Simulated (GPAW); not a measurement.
SiPH3Cl: calculation of the molecule and its ions

The run: calculation of the molecule and its ions of SiPH3Cl, multiplicity 2, SMILES P[SiH]Cl. Method and program: RPBE/real-space grid, UKS, scalar-relativistic datasets (GPAW 26.7.0).

The geometry comes from this level: GFN2-xTB.

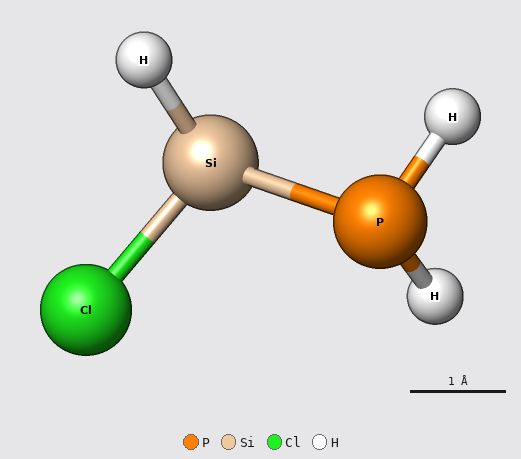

The structure (ball-and-stick view, seen at a tilt). Bond lengths as drawn: Cl–Si 2.03 Å, H–P 1.38 to 1.39 Å, H–Si 1.47 Å and P–Si 2.24 Å.

### The input (gs_ipea.py)
```python
from ase.io import read
from gpaw import GPAW

# Structure
molecule = read('gs.sdf')
molecule.center(vacuum=4.5)

energies = {}
for name, charge, unpaired in [('neutral', 0, 1), ('oxidised', 1, 0)]:
    molecule.set_initial_magnetic_moments([unpaired / len(molecule)] * len(molecule))
    dft = GPAW(mode='fd',
               h=0.25,
               xc='RPBE',
               charge=charge,
               occupations={'name': 'fermi-dirac', 'width': 0.01, 'fixmagmom': unpaired > 0},
               maxiter=100,
               symmetry='off',
               txt=f'{name}.txt')
    molecule.calc = dft
    energies[name] = molecule.get_potential_energy()
    print(f'{name:10} {energies[name]:12.5f} eV')

ip = energies['oxidised'] - energies['neutral']
print(f'Vertical IP: {ip:.3f} eV')
```

### File gs.sdf
```

     RDKit          3D

  6  5  0  0  0  0  0  0  0  0999 V2000
   -0.4161    0.3396   -1.1494 P   0  0  0  0  0  0  0  0  0  0  0  0
    0.3629   -0.1321    0.8959 Si  0  0  0  0  0  3  0  0  0  0  0  0
    1.4531   -1.8456    0.8205 Cl  0  0  0  0  0  0  0  0  0  0  0  0
   -1.4148   -0.6221   -1.1567 H   0  0  0  0  0  0  0  0  0  0  0  0
   -1.2797    1.3338   -0.7221 H   0  0  0  0  0  0  0  0  0  0  0  0
    1.2947    0.9264    1.3117 H   0  0  0  0  0  0  0  0  0  0  0  0
  2  1  1  0
  3  2  1  0
  4  1  1  0
  5  1  1  0
  6  2  1  0
M  RAD  1   2   2
M  END
$$$$
```

Launch command:
```bash
python3 -u gs_ipea.py | tee gs_ipea.out
```

### Log
```
neutral       -21.81727 eV
oxidised      -13.96743 eV
Vertical IP: 7.850 eV
```

### Results in brief

- outcome: converged
- ionisation energy: 7.85 eV
- hardware: 1 thread of Arm Neoverse V2, 24 GiB of memory available, shared host
- wall time: 22 s
- peak memory: 0.41 GiB

On so coarse a grid the energy depends on the position of the molecule, which gives spurious forces.
